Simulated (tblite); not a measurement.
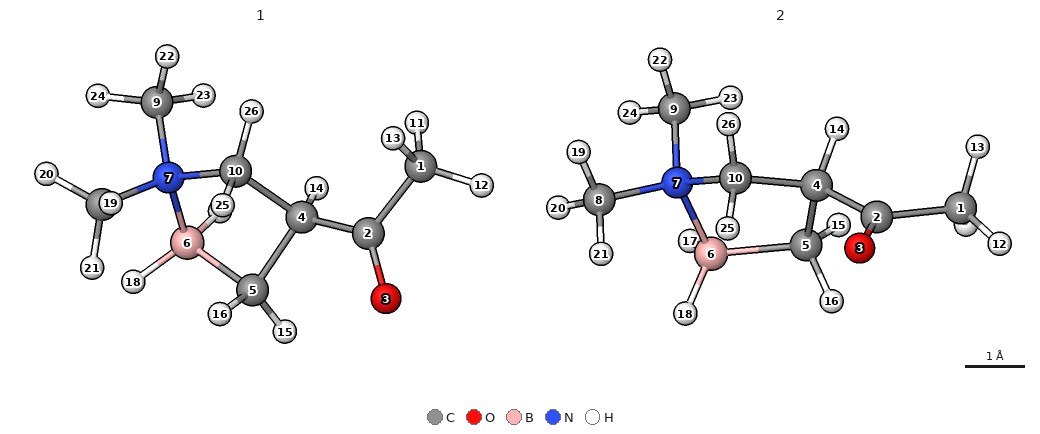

Two geometries of C$_{7}$H$_{16}$BNO, drawn at one scale. One is the start of a relaxation, the other its converged end. Style: ball-and-stick. Shown at a tilt.

Theory: GFN2-xTB geometry optimisation, gas phase in tblite. 

Question: Which of the two is the end point?

Answer: Structure 2 is the relaxed one. Over 192 geometry steps the energy falls by 35.8 kcal/mol. The largest move after the best rigid fit is that of H15, 2.02 Å. Largest moves by element: H 2.02 Å, O 1.59 Å, C 1.04 Å, B 0.28 Å, N 0.25 Å. Near-neighbour distances that change, for instance: B6–N7 1.551 → 1.651 Å, C2–C4 1.460 → 1.510 Å, C9–H22 1.131 → 1.094 Å, C10–H25 1.123 → 1.092 Å. Among the angles between lasting bonds that change: C4–C5–B6 95.5° → 106.4°, H15–C5–H16 116.9° → 106.4°, C5–C4–C10 96.6° → 105.2°. Groups turn about C2–C4 by about 100°, C5–B6 by about 65°, B6–N7 by about 60°. Cost: 3.1 s on 1 thread of Arm Neoverse N1 (shared host).
